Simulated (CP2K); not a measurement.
# Two attempts at CH3OSSb (SMILES O=[C](S)[SbH2])

Wanted: the energy of CH3OSSb, IPEA1-xTB.

Program for the calculation: CP2K 2026.2.

### Step 1. The molecule

CH3OSSb: 7 atoms, total charge 0, spin state singlet. SMILES: `O=[C](S)[SbH2]`. The shape comes from GFN2-xTB, which is rough for such elements, and wasn't checked as a minimum.

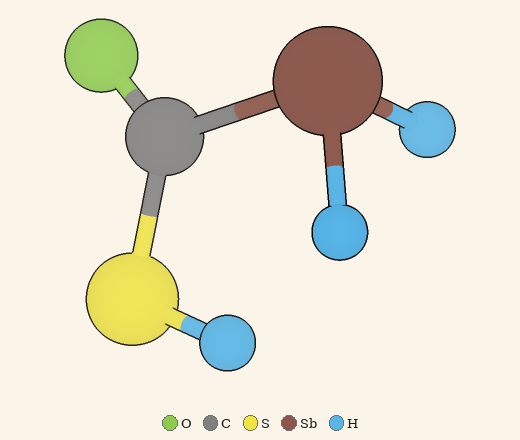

Viewed from a chosen angle; oxygen green, carbon grey, sulfur yellow, antimony brown, hydrogen blue.

### Step 2. First attempt

Input file mol.inp:

```
&GLOBAL
   PROJECT mol
   RUN_TYPE ENERGY
   PRINT_LEVEL MEDIUM
&END GLOBAL

&FORCE_EVAL
   METHOD QUICKSTEP
   &DFT
      &QS
         METHOD XTB
         EPS_DEFAULT 1.0E-10
         &XTB
            GFN_TYPE TBLITE
            &TBLITE
               METHOD IPEA1
            &END TBLITE
            CHECK_ATOMIC_CHARGES F
         &END XTB
      &END QS
      &POISSON
         PERIODIC NONE
         POISSON_SOLVER ANALYTIC
      &END POISSON
      &SCF
         SCF_GUESS ATOMIC
         EPS_SCF 1.0E-07
         MAX_SCF 150
         ADDED_MOS 2
         &DIAGONALIZATION
            ALGORITHM STANDARD
         &END DIAGONALIZATION
         &MIXING
            METHOD DIRECT_P_MIXING
            ALPHA 0.4
         &END MIXING
         &SMEAR ON
            METHOD FERMI_DIRAC
            ELECTRONIC_TEMPERATURE [K] 300
         &END SMEAR
      &PRINT
         &MOMENTS
            PERIODIC F
            REFERENCE COM
            MAX_MOMENT 1
         &END MOMENTS
         &MO ON
            ENERGIES T
            OCCUPATION_NUMBERS T
            NDIGITS 6
            &EACH
               QS_SCF 0
            &END EACH
            ADD_LAST NUMERIC
         &END MO
         &HIRSHFELD OFF
         &END HIRSHFELD
      &END PRINT
   &END DFT
   &SUBSYS
      &CELL
         ABC 15.3 15.9 14.4
         PERIODIC NONE
      &END CELL
      &COORD
         O      7.404235     6.011010     8.417340
         C      7.650655     7.146720     8.146980
         S      9.313415     7.746070     8.150360
         Sb     5.986585     8.512480     7.593160
         H      9.006805     8.992220     7.784110
         H      6.992725     9.888990     7.789130
         H      6.534545     8.458590     5.982660
      &END COORD
   &END SUBSYS
&END FORCE_EVAL
```

Started as:

```sh
OMP_NUM_THREADS=1 cp2k.psmp -i mol.inp -o mol.out
```

The log of the run:

```text
Possible matches for unknown subsection

 MOMENTS

   subsection MOMENTS in section %__ROOT__%FORCE_EVAL%DFT%ENERGY_CORRECTION%PRINT score:  110
   subsection MOMENTS in section %__ROOT__%FORCE_EVAL%DFT%REAL_TIME_PROPAGATION%PRINT score:  110
   subsection MOMENTS in section %__ROOT__%FORCE_EVAL%DFT%PRINT score:  110
   subsection MOMENTS_FT in section %__ROOT__%FORCE_EVAL%DFT%REAL_TIME_PROPAGATION%PRINT score:  107
   enum SILENT in section %__ROOT__%GLOBAL%PRINT for keyword _SECTION_PARAMETERS_ score:  106

 *******************************************************************************
 *   ___                                                                       *
 *  /   \                                                                      *
 * [ABORT]                                                                     *
 *  \___/               unknown subsection MOMENTS of section PRINT            *
 *    |                                                                        *
 *  O/|                                                                        *
 * /| |                                                                        *
 * / \                                               input/input_parsing.F:192 *
 *******************************************************************************

 ===== Routine Calling Stack =====

            6 section_vals_parse
            5 section_vals_parse
            4 section_vals_parse
            3 section_vals_parse
            2 section_vals_parse
            1 read_input

Program received signal SIGABRT: Process abort signal.

Backtrace for this error:
#0  0x521ddc15f957 in ???
#1  0x521dfca14cac in __pthread_kill_implementation
#2  0x521dfc9bbfb7 in raise
#3  0x521dfc9a5d37 in abort
#4  0x521ddc832d83 in ???
#5  0x521ddc834297 in ???
#6  0x521ddc9a3e77 in ???
#7  0x521ddc9a38f7 in ???
#8  0x521ddc9a38f7 in ???
#9  0x521ddc9a38f7 in ???
#10  0x521ddc9a38f7 in ???
#11  0x521ddc279807 in ???
#12  0x521ddcae4e8b in ???
#13  0x521ddcae9d0b in ???
#14  0x521ddc200db3 in ???
#15  0x521ddc1fef13 in ???
#16  0x521dfc9a6573 in __libc_start_call_main
#17  0x521dfc9a6657 in __libc_start_main_impl
#18  0x521ddc1ff06f in ???
#19  0xffffffffffffffff in ???
```

It took 0.3 s on 1 thread of Arm Neoverse V1, shared host.

### Step 3. What went wrong

The program refused the input.

The log says `\___/               unknown subsection MOMENTS of section PRINT`. What is wrong: a section of the input isn't closed.

### Step 4. Second attempt

Input file mol.inp:

```
&GLOBAL
    PROJECT mol
    RUN_TYPE ENERGY
    PRINT_LEVEL MEDIUM
&END

&FORCE_EVAL
    METHOD QS
    &DFT
        &QS
            METHOD XTB
            EPS_DEFAULT 1.0E-10
            &XTB
                GFN_TYPE TBLITE
                &TBLITE
                    METHOD IPEA1
                &END
                CHECK_ATOMIC_CHARGES F
            &END
        &END
        &POISSON
            PERIODIC NONE
            POISSON_SOLVER ANALYTIC
        &END
        &SCF
            SCF_GUESS ATOMIC
            EPS_SCF 1.0E-07
            MAX_SCF 150
            ADDED_MOS 2
            &DIAGONALIZATION
                ALGORITHM STANDARD
            &END
            &MIXING
                METHOD DIRECT_P_MIXING
                ALPHA 0.4
            &END
            &SMEAR ON
                METHOD FERMI_DIRAC
                ELECTRONIC_TEMPERATURE [K] 300
            &END
        &END
        &PRINT
            &MOMENTS
                PERIODIC F
                REFERENCE COM
                MAX_MOMENT 1
            &END
            &MO ON
                ENERGIES T
                OCCUPATION_NUMBERS T
                NDIGITS 6
                &EACH
                    QS_SCF 0
                &END
                ADD_LAST NUMERIC
            &END
            &HIRSHFELD OFF
            &END
        &END
    &END
    &SUBSYS
        &CELL
            ABC 15.3 15.9 14.4
            PERIODIC NONE
        &END
        &COORD
            O      7.404235     6.011010     8.417340
            C      7.650655     7.146720     8.146980
            S      9.313415     7.746070     8.150360
            Sb     5.986585     8.512480     7.593160
            H      9.006805     8.992220     7.784110
            H      6.992725     9.888990     7.789130
            H      6.534545     8.458590     5.982660
        &END
    &END
&END
```

Started as:

```sh
OMP_NUM_THREADS=1 cp2k.psmp -i mol.inp > mol.out 2>&1
```

The log of the run:

```text
CP2K| version string:                                       CP2K version 2026.2
 CP2K| Input file name                                                   mol.inp

[... 61 lines left out ...]
 xTB| tblite SCC mixer min weight:                                     1.000E+00
[... 153 lines left out ...]
  Step     Update method      Time    Convergence         Total energy    Change
[... 24 lines left out ...]
  Repulsive potential energy:                                   0.09654448757587
[... 2 lines left out ...]
  Non-self consistent dispersion energy:                       -0.00280481492909
[... 4 lines left out ...]
  Total energy:                                               -15.03186529236791
[... 15 lines left out ...]
 TB_DIPOLE| Ref. Point [Bohr]      12.88680205      15.27679479      14.72182368
[... 2 lines left out ...]
 TB_DIPOLE| Derivative [a.u.]       0.00000000       0.00000000       0.00000000
[... 46 lines left out ...]
 -------------------------------------------------------------------------------
```

Run time: 0.28 s. Hardware: 1 thread of Arm Neoverse V1, shared host.

### Step 5. Summary of results

At IPEA1-xTB:

| quantity | value |
| --- | --- |
| total energy | -15.03187 Eh |
| dipole moment (from atomic charges alone) | 3.51 D |
| HOMO energy | -10.77 eV |
| LUMO energy | -6.82 eV |
| HOMO–LUMO gap | 3.94 eV |

In words: Mulliken charges run from -0.28 on O1 to +0.22 on Sb4.
